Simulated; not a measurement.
# Single-point calculation of Ca

- system: Ca (2 atoms in the cell)
- method: DFT, PBE, plane waves, PAW

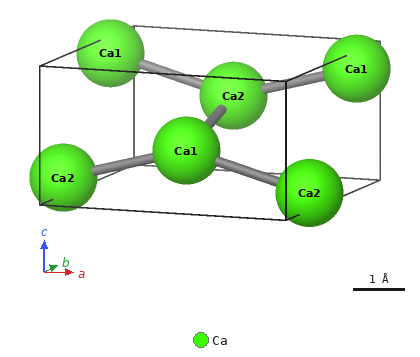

*The input geometry (ball-and-stick view of the cell 2 times as large as that of the calculation, set on its symmetry axes, seen slightly off an axis; atoms are numbered from 1 in the order of the input). An atom can appear more than once, as a periodic image.*

Near neighbours in the periodic cell (some may lie outside the picture): Ca has 6 Ca at 2.72 to 2.81 Å.

## Outcome

| quantity | value |
| --- | --- |
| outcome | refused by the program |
| space group (tolerance 0.01 Å) | I4₁/amd (141) |
| hardware | 1 thread of Arm Neoverse V1, 112 GiB of memory available, shared host |

## What went wrong

This input holds a deliberate fault: a keyword of another program (`ENCUT`). The program refused the input: “YAML parse error: error: line 22 column 1: unknown field `ENCUT`, expected one of crystal, accuracy, basis, kpoints, hamiltonian, magnetization, projection, total_charge, correlation, batch, efield, external_charges, scf, relax, neb, saddle, md, ramp, phonons, dielectric, real_time, elastic, magnetic_configurations, …”

## Input file
```yaml
crystal:
  lattice:
    - [-2.6266515507, 2.6266515507, 1.4036851865]
    - [2.6266515507, -2.6266515507, 1.4036851865]
    - [2.6266515507, 2.6266515507, -1.4036851865]
  atoms:
    - { symbol: Ca, position: [-0.375, -0.125, -0.25] }
    - { symbol: Ca, position: [0.375, 0.125, 0.25] }
kpoints:
  mp_grid: { grid: [12, 12, 12] }
scf:
  occupations: { method: fermi_dirac, width: 0.05 }
  max_iter: 75
hamiltonian:
  xc: pbe
  pseudopotentials: { kind: paw }
output:
  forces: true
  stress: true
  eigenvalues: true
  populations: true
ENCUT: 400
```

Command:
```bash
dft run input.yaml --threads 1 --pin off --max-ram 2048MiB --backend cpu --events-out ev --progress --plain --runs-dir out
```

## Output
```
Error: YAML parse error: error: line 22 column 1: unknown field `ENCUT`, expected one of crystal, accuracy, basis, kpoints, hamiltonian, magnetization, projection, total_charge, correlation, batch, efield, external_charges, scf, relax, neb, saddle, md, ramp, phonons, dielectric, real_time, elastic, magnetic_configurations, gw, evaluate, workflow, output, checkpoint, execution
  --> <input>:22:1
   |
20 |   eigenvalues: true
21 |   populations: true
22 | ENCUT: 400
   | ^ unknown field `ENCUT`, expected one of crystal, accuracy, basis, kpoints, hamiltonian, magnetization, projection, total_charge, correlation, batch, efield, external_charges, scf, relax, neb, saddle, md, ramp, phonons, dielectric, real_time, elastic, magnetic_configurations, gw, evaluate, workflow, output, checkpoint, execution
```

The run behind this (2 atoms in its input) lasted 0.03 s of wall time on one thread of Arm Neoverse V1. The machine was shared, so the time is rough. The program was a development build.
